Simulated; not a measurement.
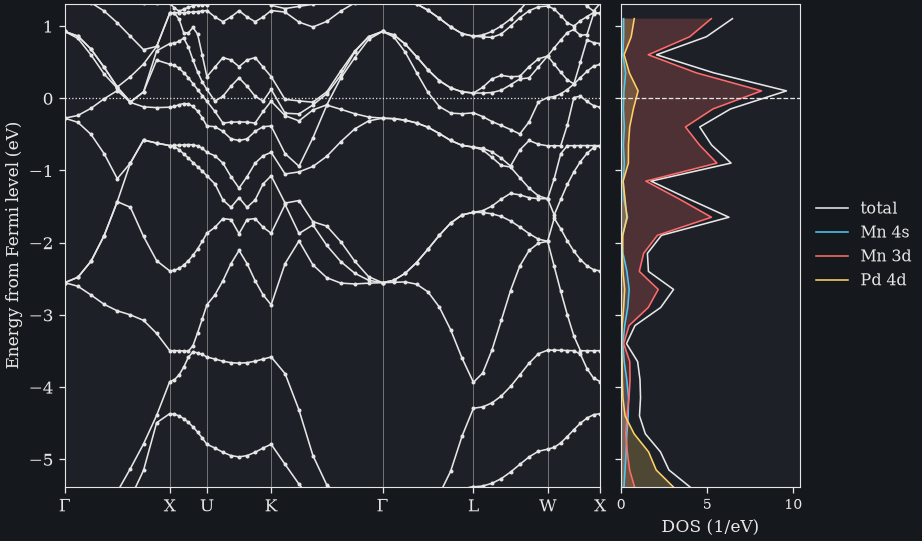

Band structure and density of states of Mn$_{2}$Pd, space group Fm-3m, 3 atoms in the cell. DFT with PBE, PAW plane waves, no spin polarisation, 11×11×11 k mesh, 420 eV cutoff, Fermi-Dirac smearing of 0.1 eV. Energies are counted from the Fermi level. The path runs straight from each named point to the next. The partial curves are projected on Löwdin-orthogonalised atomic shells.

A metal: bands cross the Fermi level along this path. The density of states at the Fermi level is about 8 per eV and cell (mean within 0.25 eV), or 2.7 per atom. By projected weight, the states within 0.3 eV of the Fermi level are Mn 3d (85 %). The tallest peak in the window is at 0.1 eV; by projected weight it is Mn 3d (90 %).

The run has no spin polarisation, so a magnetic state may lie lower. The structure was built from a prototype or by substitution, so it need not be a known phase. The cell is at 51 GPa in this functional.

Timing: the run behind this (3 atoms in its input) needed 37 s (wall time) on one thread (processor not recorded). The program was a development build.
